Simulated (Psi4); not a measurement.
# PH2 (SMILES [PH2]), step by step

Aim: a geometry optimisation (UM06-2X/cc-pVTZ), then vibrational wavenumbers, then a single-point energy (UCCSD(T)/def2-TZVP) of PH2. 

Program for the calculation: Psi4 1.11.

### 1 The structure to begin with

PH2 has 3 atoms, charge 0, and is taken as a doublet. SMILES: `[PH2]`. All atoms were displaced at random from a relaxed shape. The run starts from this shape.

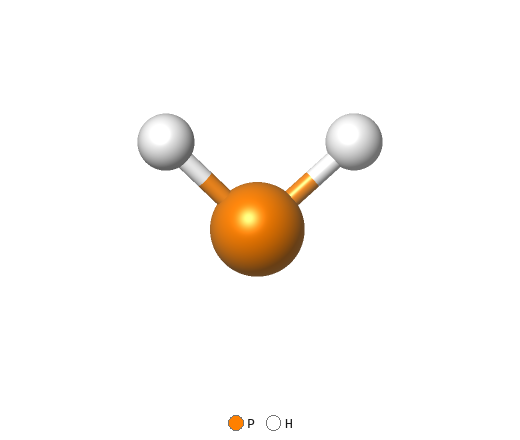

Viewed from a chosen angle; phosphorus orange, hydrogen white.

### 2 A geometry optimisation at UM06-2X/cc-pVTZ (density fitting) (run 1)

File calc.in:

```
memory 1.6 GB

molecule system {
  0 2
  P      1.03591196    -0.40994774     0.33212504
  H      0.18466404     2.03743090     0.47754702
  H     -1.12103467    -1.30976540    -0.66113958
  units bohr
  symmetry c1
}

set basis cc-pVTZ
set reference uks
set geom_maxiter 60

energy_value = optimize('m06-2x')
print_variables()
```

Launch:

```
$ psi4 calc.in calc.out -n 1
```

calc.out:

```text
Psi4 1.11 release

gradient() will perform analytic gradient computation.

   => Loading Basis Set <=

    Name: CC-PVTZ
    Role: ORBITAL
    Keyword: BASIS

         ---------------------------------------------------------
                                   SCF
                              UKS Reference
                        1 Threads,   1525 MiB Core
         ---------------------------------------------------------

  ==> Geometry <==

    Molecular point group: c1
    Full point group: Cs

    Geometry (in Bohr), charge = 0, multiplicity = 2:

       Center              X                  Y                   Z               Mass
    ------------   -----------------  -----------------  -----------------  -----------------
         P            0.095103824725    -0.048031264521     0.000000000000    30.973761998420
         H           -0.648781856315     2.438344989115    -0.000000000000     1.007825032230
         H           -2.274069966143    -0.962187017072    -0.000000000000     1.007825032230

  Running in c1 symmetry.

  Rotational constants: A =     10.48633  B =      8.39371  C =      4.66202 [cm^-1]
  Rotational constants: A = 314372.31145  B = 251637.08370  C = 139763.99036 [MHz]
  Nuclear repulsion =   11.951922240574389

  Charge       = 0
  Multiplicity = 2
  Electrons    = 17
  Nalpha       = 9
  Nbeta        = 8

  ==> Algorithm <==

  SCF Algorithm Type is DF.
  DIIS enabled.
  MOM disabled.
  Fractional occupation disabled.
  Guess Type is SAD.
  Energy threshold   = 1.00e-08
  Density threshold  = 1.00e-08
  Integral threshold = 1.00e-12

  ==> Primary Basis <==

  Basis Set: CC-PVTZ
    Blend: CC-PVTZ
    Number of shells: 24
    Number of basis functions: 62
    Number of Cartesian functions: 69
    Spherical Harmonics?: true
    Max angular momentum: 3

  ==> DFT Potential <==

   => LibXC <=

    Version 7.1.2

   => Composite Functional: M06-2X <=

    Deriv               =              1
    GGA                 =           TRUE
    Meta                =           TRUE

    Exchange Hybrid     =           TRUE
    MP2 Hybrid          =          FALSE

   => Exchange Functionals <=

    1.0000   XC_HYB_MGGA_X_M06_2X

   => Exact (HF) Exchange <=

    0.5400               HF

   => Correlation Functionals <=

    1.0000   XC_MGGA_C_M06_2X

   => LibXC Density Thresholds  <==

    XC_MGGA_C_M06_2X:  1.00E-12
    XC_HYB_MGGA_X_M06_2X:  1.00E-15

   => Molecular Quadrature <=

    Radial Scheme          =       TREUTLER
    Pruning Scheme         =           NONE
    Nuclear Scheme         =       TREUTLER

    Blocking Scheme        =         OCTREE
    BS radius alpha        =              1
    Pruning alpha          =              1
    Radial Points          =             75
    Spherical Points       =            302
    Total Points           =          65311
    Total Blocks           =            550
    Max Points             =            256
    Max Functions          =             62
    Weights Tolerance      =       1.00E-15

   => Loading Basis Set <=

    Name: (CC-PVTZ AUX)
    Role: JKFIT
    Keyword: DF_BASIS_SCF

  ==> Integral Setup <==

  DFHelper Memory: AOs need 0.006 GiB; user supplied 0.829 GiB.
  SCF_SUBTYPE=INCORE selected. In-core MEM_DF algorithm will be used.
  Using in-core AOs.

  ==> MemDFJK: Density-Fitted J/K Matrices <==

    J tasked:                   Yes
    K tasked:                   Yes
    wK tasked:                   No
    Memory [MiB]:               848
    Algorithm:                 Core
    Schwarz Cutoff:           1E-12
    Mask sparsity (%):       0.0000
    Fitting Condition:        1E-10

   => Auxiliary Basis Set <=

  Basis Set: (CC-PVTZ AUX)
    Blend: CC-PVTZ-JKFIT
    Number of shells: 57
    Number of basis functions: 181
    Number of Cartesian functions: 215
    Spherical Harmonics?: true
    Max angular momentum: 4

  Cached 100.0% of DFT collocation blocks in 0.289 [GiB].

  Minimum eigenvalue in the overlap matrix is 2.5841337716E-03.
  Reciprocal condition number of the overlap matrix is 5.5155339430E-04.
    Using symmetric orthogonalization.

  ==> Pre-Iterations <==

  SCF Guess: Superposition of Atomic Densities via on-the-fly atomic UHF (no occupation information).

   -------------------------
    Irrep   Nso     Nmo
   -------------------------
     A         62      62
   -------------------------
    Total      62      62
   -------------------------

  ==> Iterations <==

                           Total Energy        Delta E     RMS |[F,P]|

   @DF-UKS iter SAD:  -342.16829319326854   -3.42168e+02   0.00000e+00
   @DF-UKS iter   1:  -342.46685660269981   -2.98563e-01   3.67857e-03 DIIS/ADIIS
   @DF-UKS iter   2:  -342.48366830241707   -1.68117e-02   1.68825e-03 DIIS/ADIIS
   @DF-UKS iter   3:  -342.48815119891941   -4.48290e-03   1.37082e-04 DIIS/ADIIS
   @DF-UKS iter   4:  -342.48822549301769   -7.42941e-05   3.99218e-05 DIIS
   @DF-UKS iter   5:  -342.48823177021046   -6.27719e-06   1.07419e-05 DIIS
   @DF-UKS iter   6:  -342.48823230653238   -5.36322e-07   2.67767e-06 DIIS
   @DF-UKS iter   7:  -342.48823235117993   -4.46475e-08   6.06247e-07 DIIS
   @DF-UKS iter   8:  -342.48823235365757   -2.47763e-09   1.78204e-07 DIIS
   @DF-UKS iter   9:  -342.48823235383048   -1.72918e-10   5.89666e-08 DIIS
   @DF-UKS iter  10:  -342.48823235385015   -1.96678e-11   1.19155e-08 DIIS
   @DF-UKS iter  11:  -342.48823235385117   -1.02318e-12   1.59174e-09 DIIS
  Energy and wave function converged.

  ==> Post-Iterations <==

[... 5 lines left out ...]
   @Spin Contamination Metric:   4.396880529E-03
[... 1 line left out ...]
   @S^2 Observed:                7.543968805E-01
[... 1 line left out ...]
   @S   Observed:                5.000000000E-01
[... 39 lines left out ...]
  @DF-UKS Final Energy:  -342.48823235385117
[... 4 lines left out ...]
    One-Electron Energy =                -496.7219709375185630
[... 1 line left out ...]
    DFT Exchange-Correlation Energy =     -11.3447783826252788
[... 1 line left out ...]
    VV10 Nonlocal Energy =                  0.0000000000000000
[... 24 lines left out ...]
 Dipole X            :          1.2334491           -1.4962945           -0.2628454
[... 1 line left out ...]
 Dipole Z            :         -0.0000000           -0.0000000           -0.0000000
[... 111 lines left out ...]
	                                 ==> Convergence Check <==
[... 6 lines left out ...]
	   Step    Total Energy     Delta E     Max Force     RMS Force      Max Disp      RMS Disp   ~
[... 76 lines left out ...]
    Weights Tolerance      =       1.00E-15
[... 41 lines left out ...]
   @DF-UKS iter   0:  -342.45872405436751   -3.42459e+02   2.24985e-03
[... 1 line left out ...]
   @DF-UKS iter   2:  -342.49146001552509   -1.56254e-04   1.10725e-04 DIIS/ADIIS
[... 1 line left out ...]
   @DF-UKS iter   4:  -342.49149178022861   -2.67103e-07   3.64990e-06 DIIS
[... 1 line left out ...]
   @DF-UKS iter   6:  -342.49149182049422   -2.45996e-09   1.36692e-07 DIIS
[... 1 line left out ...]
   @DF-UKS iter   8:  -342.49149182064286   -1.38130e-11   1.16723e-08 DIIS
[... 1 line left out ...]
  Energy and wave function converged.
[... 9 lines left out ...]
   @S^2 Expected:                7.500000000E-01
[... 1 line left out ...]
   @S   Expected:                5.000000000E-01
[... 2 lines left out ...]
    Final Occupation by Irrep:
[... 10 lines left out ...]
    Nuclear Repulsion Energy =             11.4766480387178174
[... 1 line left out ...]
    Two-Electron Energy =                 153.1276291290916447
[... 1 line left out ...]
    Empirical Dispersion Energy =           0.0000000000000000
[... 1 line left out ...]
    Total Energy =                       -342.4914918206439438
[... 24 lines left out ...]
 Dipole Y            :         -0.6696170            0.7768363            0.1072194
[... 41 lines left out ...]
    Weights Tolerance      =       1.00E-15
[... 41 lines left out ...]
	Measures of convergence in internal coordinates in au.
[... 6 lines left out ...]
	  Convergence Criteria     1.00e-06 *    3.00e-04 *             o    1.20e-03 *             o
[... 83 lines left out ...]
                           Total Energy        Delta E     RMS |[F,P]|
[... 2 lines left out ...]
   @DF-UKS iter   1:  -342.49150020502532   -8.06395e-04   1.07283e-05 DIIS
[... 1 line left out ...]
   @DF-UKS iter   3:  -342.49150059002551   -6.51094e-08   5.22076e-07 DIIS
[... 1 line left out ...]
   @DF-UKS iter   5:  -342.49150059115163   -9.77707e-11   3.45245e-08 DIIS
[... 1 line left out ...]
  Energy and wave function converged.
[... 9 lines left out ...]
   @S^2 Expected:                7.500000000E-01
[... 1 line left out ...]
   @S   Expected:                5.000000000E-01
[... 33 lines left out ...]
    Final Occupation by Irrep:
[... 10 lines left out ...]
    Nuclear Repulsion Energy =             11.4665925029813032
[... 1 line left out ...]
    Two-Electron Energy =                 153.1170493129656620
[... 1 line left out ...]
    Empirical Dispersion Energy =           0.0000000000000000
[... 1 line left out ...]
    Total Energy =                       -342.4915005911572052
[... 14 lines left out ...]
Properties computed using the SCF density matrix

 Multipole Moments:

 ------------------------------------------------------------------------------------
     Multipole            Electronic (a.u.)      Nuclear  (a.u.)        Total (a.u.)
 ------------------------------------------------------------------------------------

 L = 1.  Multiply by 2.5417464519 to convert [e a0] to [Debye]
 Dipole X            :          1.3941547           -1.6131714           -0.2190167
 Dipole Y            :         -0.6751456            0.7811137            0.1059681
 Dipole Z            :          0.0000000           -0.0000000            0.0000000
 Magnitude           :                                                    0.2433055

 ------------------------------------------------------------------------------------

	total time  =          4 seconds =       0.07 minutes

         ------------------------------------------------------------
                                   SCF GRAD
         ------------------------------------------------------------

  ==> Geometry <==

    Molecular point group: c1
    Full point group: Cs

    Geometry (in Bohr), charge = 0, multiplicity = 2:

       Center              X                  Y                   Z               Mass
    ------------   -----------------  -----------------  -----------------  -----------------
         P            0.102532471057    -0.049647246562     0.000000000000    30.973761998420
         H           -0.738593297190     2.492016504421    -0.000000000000     1.007825032230
         H           -2.412565142087    -0.966194114919    -0.000000000000     1.007825032230

  Nuclear repulsion =   11.466592502981303

   => Molecular Quadrature <=

    Radial Scheme          =       TREUTLER
    Pruning Scheme         =           NONE
    Nuclear Scheme         =       TREUTLER

    Blocking Scheme        =         OCTREE
    BS radius alpha        =              1
    Pruning alpha          =              1
    Radial Points          =             75
    Spherical Points       =            302
    Total Points           =          65357
    Total Blocks           =            549
    Max Points             =            256
    Max Functions          =             62
    Weights Tolerance      =       1.00E-15

  -Total Gradient:
     Atom            X                  Y                   Z
    ------   -----------------  -----------------  -----------------
       1       -0.000188419956     0.000033791313     0.000000000000
       2       -0.000090770632    -0.000070932509    -0.000000000000
       3        0.000066664619     0.000142998121    -0.000000000000

	total time  =          1 seconds =       0.02 minutes

    			-----------------------------------------

    			 OPTKING 3.0: for geometry optimizations

    			        with contributions from

    			-----------------------------------------

	                            ===> Fragment 1 <==

	 Z (Atomic Numbers)          Masses                          Geom
	      15.000000            30.973762          0.10253247 -0.04964725  0.00000000
	       1.000000             1.007825         -0.73859330  2.49201650 -0.00000000
	       1.000000             1.007825         -2.41256514 -0.96619411 -0.00000000

	 - Coordinate -           - BOHR/RAD -       - ANG/DEG -
	 R(1,2)           =         2.677228           1.416728
	 R(1,3)           =         2.676896           1.416553
	 B(2,1,3)         =         1.600667          91.711459

	        --- Internal Coordinate Step in ANG or DEG, aJ/ANG or AJ/DEG ---
	-------------------------------------------------------------------------------
	           Coordinate      Previous         Force          Change          New
	           ----------      --------        ------          ------        ------
	               R(1,2)       1.41673        0.00078        0.00019       1.41692
	               R(1,3)       1.41655        0.00137        0.00032       1.41687
	             B(2,1,3)      91.71146        0.00001        0.04297      91.75443
	-------------------------------------------------------------------------------

	                                 ==> Convergence Check <==

	Measures of convergence in internal coordinates in au.

	Criteria marked as inactive (o), active & met (*), and active & unmet ( ).

	----------------------------------------------------------------------------------------------
	   Step    Total Energy     Delta E     Max Force     RMS Force      Max Disp      RMS Disp
	----------------------------------------------------------------------------------------------
	  Convergence Criteria     1.00e-06 *    3.00e-04 *             o    1.20e-03 *             o
	----------------------------------------------------------------------------------------------
	     3    -342.49150059   -8.77e-06      1.67e-04 *    1.38e-04 o    7.50e-04 *    5.93e-04 o  ~
	----------------------------------------------------------------------------------------------

Next Geometry in Ang
	Fragment 1 (Ang)

	    P   0.0541546406  -0.0261739813   0.0000000000
	    H  -0.3905351716   1.3191579382  -0.0000000000
	    H  -1.2768828552  -0.5118257123  -0.0000000000

    Final optimized geometry and variables:
    Molecular point group: c1
    Full point group: Cs

    Geometry (in Bohr), charge = 0, multiplicity = 2:

    P            0.102532471057    -0.049647246562     0.000000000000
    H           -0.738593297190     2.492016504421    -0.000000000000
    H           -2.412565142087    -0.966194114919    -0.000000000000

  Variable Map:
  ----------------------------------------------------------------------------
  "CURRENT ENERGY"              =>    -342.491500591157
  "CURRENT REFERENCE ENERGY"    =>    -342.491500591157
  "DD SOLVATION ENERGY"         =>       0.000000000000
  "DFT FUNCTIONAL TOTAL ENERGY" =>    -342.491500591157
  "DFT TOTAL ENERGY"            =>    -342.491500591157
  "DFT VV10 ENERGY"             =>       0.000000000000
  "DFT XC ENERGY"               =>     -11.329234469422
  "GRID ELECTRONS ALPHA"        =>       8.999998145471
  "GRID ELECTRONS BETA"         =>       7.999998084235
  "GRID ELECTRONS TOTAL"        =>      16.999996229706
  "NUCLEAR REPULSION ENERGY"    =>      11.466592502981
  "ONE-ELECTRON ENERGY"         =>    -495.745907937682
  "OPTIMIZATION ITERATIONS"     =>       3.000000000000
  "PCM POLARIZATION ENERGY"     =>       0.000000000000
  "PE ENERGY"                   =>       0.000000000000
  "SCF ITERATION ENERGY"        =>    -342.491500591157
  "SCF ITERATIONS"              =>       6.000000000000
  "SCF TOTAL ENERGY"            =>    -342.491500591157
  "TWO-ELECTRON ENERGY"         =>     153.117049312966
  "XC GRID RADIAL POINTS"       =>      75.000000000000
  "XC GRID SPHERICAL POINTS"    =>     302.000000000000
  "XC GRID TOTAL POINTS"        =>   65357.000000000000

  Array Variable Map:
  ----------------------------------------------------------------------------
  "CURRENT DIPOLE"              =>      -0.219016714865 ... 0.000000000000 1 by 3
  "CURRENT GRADIENT"            =>      -0.000188419956 ... -0.000000000000 3 by 3
  "DFT TOTAL GRADIENT"          =>      -0.000188419956 ... -0.000000000000 3 by 3
  "SCF DIPOLE"                  =>      -0.219016714865 ... 0.000000000000 1 by 3
  "SCF TOTAL ENERGIES"          =>    -342.490693809841 ... -342.491500591157 1 by 7
  "SCF TOTAL GRADIENT"          =>      -0.000188419956 ... -0.000000000000 3 by 3

    Psi4 run time: 0:00:21.31

[set-up sections that repeat, and orbital energies of the middle runs, are left out above]
```

The script printed:

```text
Optimizer: Optimization complete!
```

It took 23 s on 1 thread of Intel Xeon Platinum 8259CL at 2.50GHz (Skylake/Cascade Lake), shared host; peak memory 0.65 GiB.

Step by step:

```
step  energy from the first frame kept (eV)  largest force (eV/Å)
   0                                 0.0000                2.2163
   1                                -0.0887                0.0949
   2                                -0.0889                0.0098
```

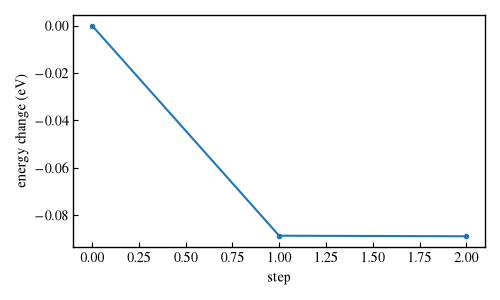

Energy along the run.

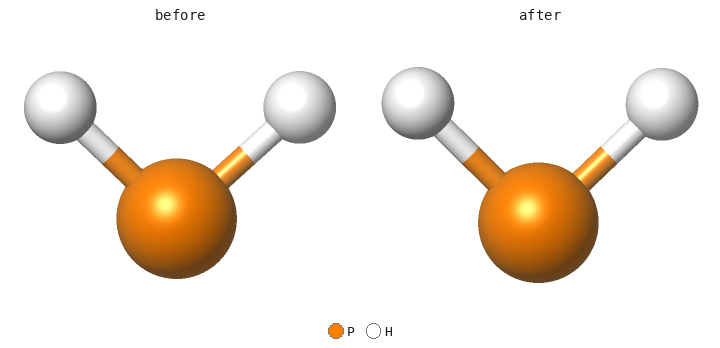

Before and after, at one scale.

After the run. Bond lengths: P1–H2 1.417 Å, P1–H3 1.417 Å. Angles: H2–P1–H3 91.7°.

(Part 1 of 2 ends here.)
